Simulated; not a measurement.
P2Ta2

```xyz
4

Ta   -0.6833   -0.0385   -1.2692
Ta    0.1219    1.3933    0.3506
P     1.3392   -0.6267   -0.1129
P    -0.7778   -0.7282    1.0314
```

Geometry: PBE0-D4/def2-SVP; core potentials replace the inner electrons of Ta.

Computed with RKS PBE0-D4/def2-TZVP.

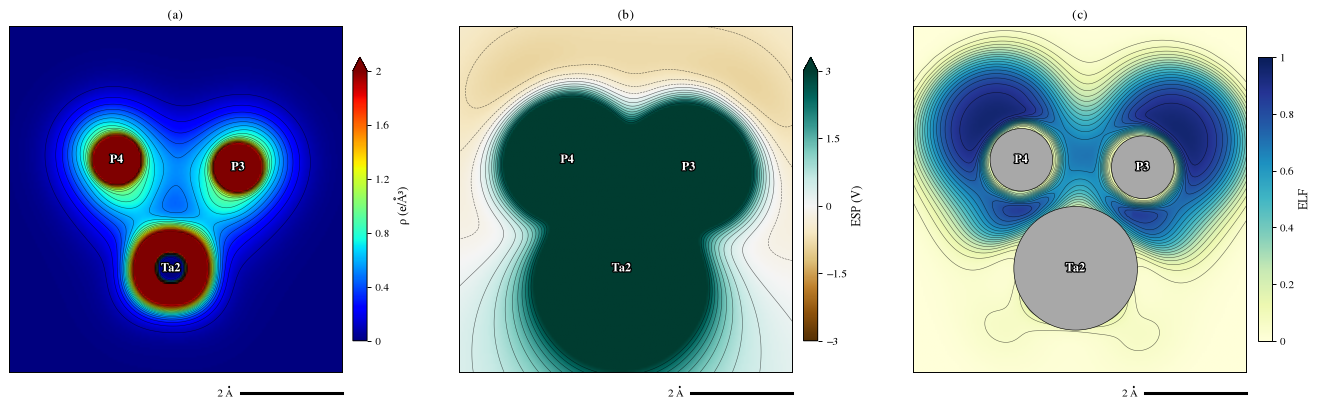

Figure 1. (a) electron density; (b) molecular electrostatic potential; (c) ELF on the plane of atoms P3, Ta2 and P4. Grey discs cover the atomic cores in the ELF map.

Interpret the plot.

Answer. The plane passes through Ta and P nuclei. Ta–P (2.40 Å): the density is about 0.63 e/Å³ at the midpoint; the ELF peaks at about 0.75 in the valence shell of P, 0.9 Å from its nucleus, and is about 0.45 at the midpoint. P–P (2.41 Å): ρ at the midpoint is about 0.52 e/Å³; the ELF peaks at about 0.70 between the atoms. In this plane, outside the dense part of the molecule, the potential is most negative (−0.9 V) near P3 and P4.

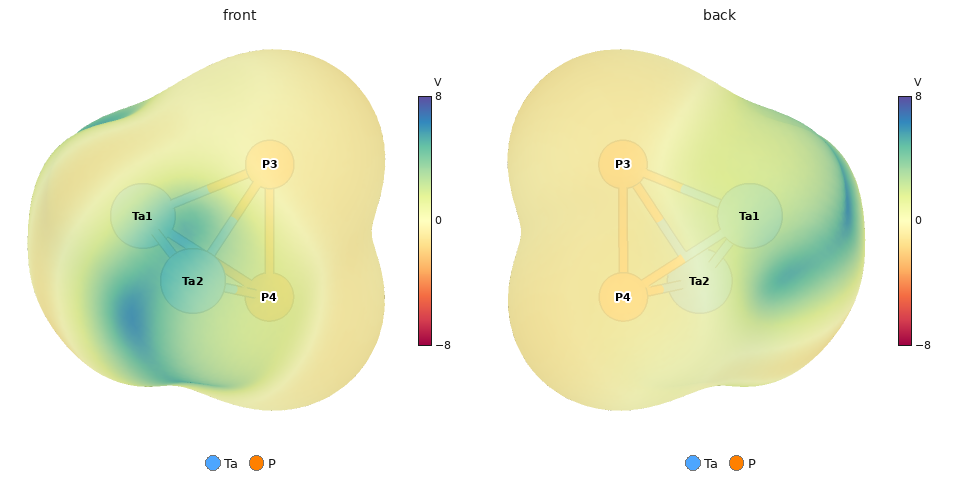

Figure 2. The molecular electrostatic potential painted on the density surface at 0.004 e/bohr³, seen from the front and from behind; red is negative and blue positive.

Which sites attract a positive test charge, and which a negative one?

Answer. A positive charge is drawn to the negative regions and a negative charge to the positive ones. The most negative region (about −0.9 V) lies over P3 and P4, the most positive (about +5.9 V) over Ta1 and Ta2.

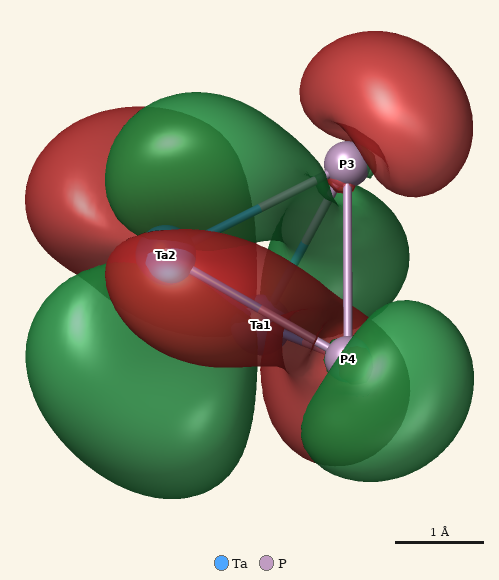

Figure 3. One frontier orbital at ±0.06 Å⁻³ᐟ² (green and red are the two phases), seen at a tilt.

Which orbital is it: HOMO or LUMO?

Answer. The HOMO, at −4.72 eV. Its weight (Hirshfeld) is mainly on Ta1 (about 40 %), Ta2 (about 40 %), P3 (about 10 %) and P4 (about 10 %).

The PBE0-D4/def2-TZVP single point behind this (4 atoms in its input) took 2.5 s (wall time) on 4 threads of Arm Neoverse V1. Command: `dft run in.yaml --threads 4 --pin off --events-out ev --progress --plain --max-ram 3916MiB`. The host was shared, so the time is rough. The program was a development build.
